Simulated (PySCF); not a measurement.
## Excited-state calculation, with input and output: C$_{5}$H$_{10}$O

The run: excited-state calculation of C$_{5}$H$_{10}$O, SMILES C=COC(C)C. Method and program: TDDFT wB97X-D/def2-SVPD, vertical, IEF-PCM chloroform (non-equilibrium linear response), core orbitals frozen in the response (PySCF 2.14.0).

The geometry comes from this level: PBE0-D3(BJ)/def2-SVP.

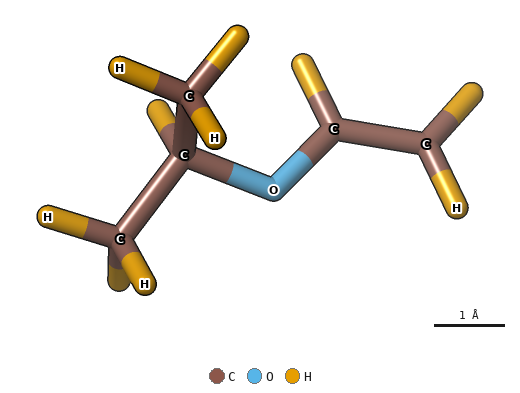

The structure (stick view, seen at a tilt). Bond lengths as drawn: C–C 1.33 to 1.52 Å, C–H 1.09 to 1.11 Å and C–O 1.34 to 1.42 Å.

Key numbers:

| quantity | value |
| --- | --- |
| outcome | converged |
| total energy | −271.478377 hartree |
| HOMO | −8.46 eV |
| LUMO | 2.41 eV |
| dipole moment | 2.30 D |
| mean polarisability | 84.99 a.u. |
| lowest excitation | 6.56 eV |
| hardware | 1 CPU thread, shared host |
| wall time | 24 s |
| peak memory | 0.97 GiB |

Input file:
```
{"job": {"xc": "wB97X-D", "basis": "def2-SVPD", "nstates": 8, "ntriplets": 0, "solvent": "chloroform", "kind": "uv"}, "charge": 0, "multiplicity": 1}
C      2.715268     0.668632    -0.284310
C      1.738713    -0.239167    -0.238638
O      0.715369    -0.175697     0.631403
C     -0.430266    -0.960769     0.332608
C     -1.225786    -0.336852    -0.800624
C     -1.223288    -1.080302     1.615788
H      3.547988     0.534855    -0.974780
H      2.706474     1.536798     0.377597
H      1.736935    -1.115561    -0.903733
H     -0.088678    -1.969025     0.021935
H     -2.105971    -0.950306    -1.044539
H     -1.568101     0.669472    -0.514117
H     -0.612834    -0.241461    -1.709502
H     -0.605860    -1.521390     2.410256
H     -2.111028    -1.710812     1.466851
H     -1.554431    -0.085801     1.950741
```

The first line tells a small driver script what to run in PySCF; the rest is the geometry in Å.

Launch command:
```bash
OMP_NUM_THREADS=1 python <driver script> task.json out
```

The program's output:
```
coarse grid: 12720 points
cycle   1  E = -271.3701680301  dE =  6.974e-01  |g| = 5.285e-01  |ddm| = 5.559e+00
cycle   2  E = -271.3767903345  dE = -6.622e-03  |g| = 5.456e-01  |ddm| = 1.373e+00
cycle   3  E = -271.4289129269  dE = -5.212e-02  |g| = 6.346e-02  |ddm| = 5.846e-01
cycle   4  E = -271.4296059245  dE = -6.930e-04  |g| = 2.861e-02  |ddm| = 1.177e-01
cycle   5  E = -271.4298003078  dE = -1.944e-04  |g| = 6.498e-03  |ddm| = 6.393e-02
cycle   6  E = -271.4298111923  dE = -1.088e-05  |g| = 1.629e-03  |ddm| = 1.602e-02
cycle   7  E = -271.4298121032  dE = -9.109e-07  |g| = 4.159e-04  |ddm| = 7.151e-03
final grid: 120968 points
cycle   8  E = -271.4783732962  dE = -9.483e-05  |g| = 3.433e-03  |ddm| = 1.459e-01
cycle   9  E = -271.4783759467  dE = -2.651e-06  |g| = 2.260e-03  |ddm| = 1.873e-02
cycle  10  E = -271.4783771338  dE = -1.187e-06  |g| = 4.638e-04  |ddm| = 4.631e-03
cycle  11  E = -271.4783771987  dE = -6.484e-08  |g| = 2.034e-04  |ddm| = 2.178e-03
cycle  12  E = -271.4783772093  dE = -1.066e-08  |g| = 4.146e-05  |ddm| = 3.788e-04
cycle  13  E = -271.4783772099  dE = -5.838e-10  |g| = 2.200e-05  |ddm| = 1.880e-04
```

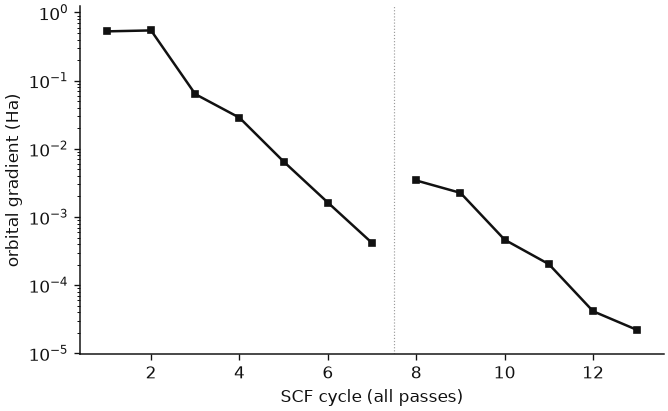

Convergence of the self-consistent field: orbital gradient against the SCF cycle. The dotted line marks the change from a coarse to the final integration grid. The first 7 cycles use a coarse grid, the final grid takes over at cycle 8, and the field converges after 13 cycles in all.

```
converged SCF energy = -271.4783772099

Static polarisability (au): isotropic 84.988, principal 72.673 76.307 105.984

Singlet excitations
state   eV       nm        f      main configurations
  1   6.5639    188.9   0.46470   H->L 0.95
  2   6.7938    182.5   0.08604   H->L+1 0.64, H->L+2 0.27
  3   7.4630    166.1   0.00983   H->L+3 0.81
  4   7.8164    158.6   0.01164   H->L+2 0.50, H->L+1 0.20, H->L+6 0.15
  5   8.1881    151.4   0.00602   H->L+4 0.75
  6   8.4087    147.4   0.01601   H-1->L 0.61, H-3->L 0.23
  7   8.7303    142.0   0.00403   H->L+5 0.42, H->L+6 0.28, H->L+9 0.10
  8   8.8172    140.6   0.00403   H->L+8 0.38, H->L+11 0.18, H->L+9 0.15
```

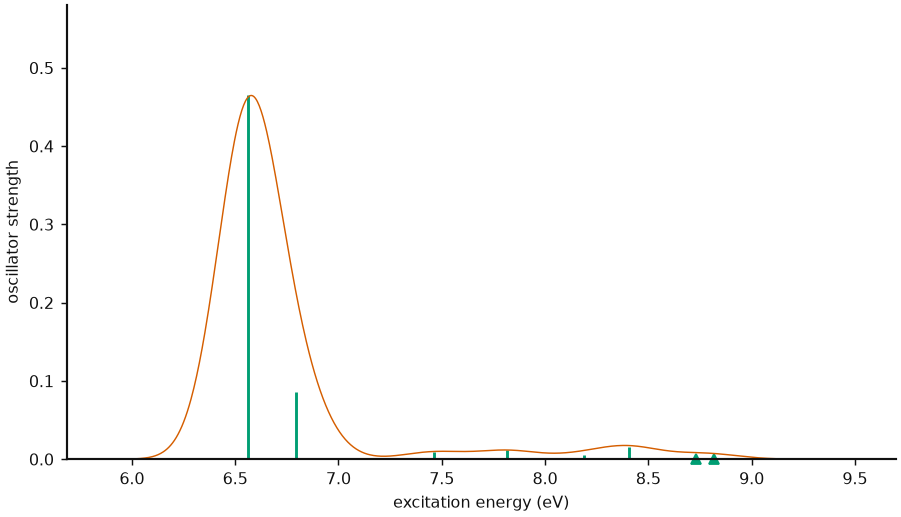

Computed excitations as sticks (degenerate states added up, dark ones marked on the axis), with a Gaussian envelope of 0.35 eV full width at half maximum, scaled to the tallest. Of the 8 states the lowest lies at 6.56 eV (f = 0.465); the strongest line is at 6.56 eV, or 189 nm (f = 0.465).

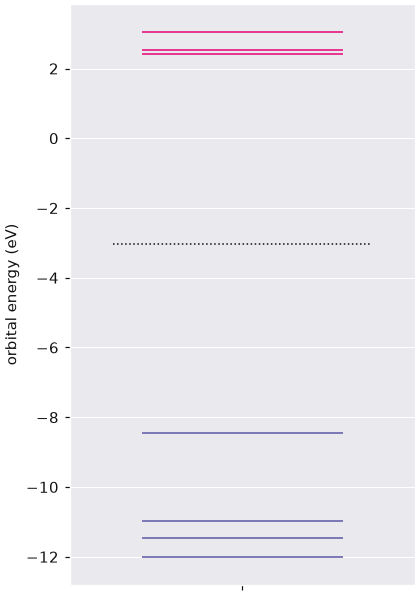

Orbital energies near the frontier; the dotted line parts filled from empty levels, and levels within 0.02 eV of each other stand side by side. Highest filled −8.46 eV, lowest empty 2.41 eV, 10.87 eV apart.

Hardware: one thread of Arm Neoverse V2. The machine was shared with other jobs.
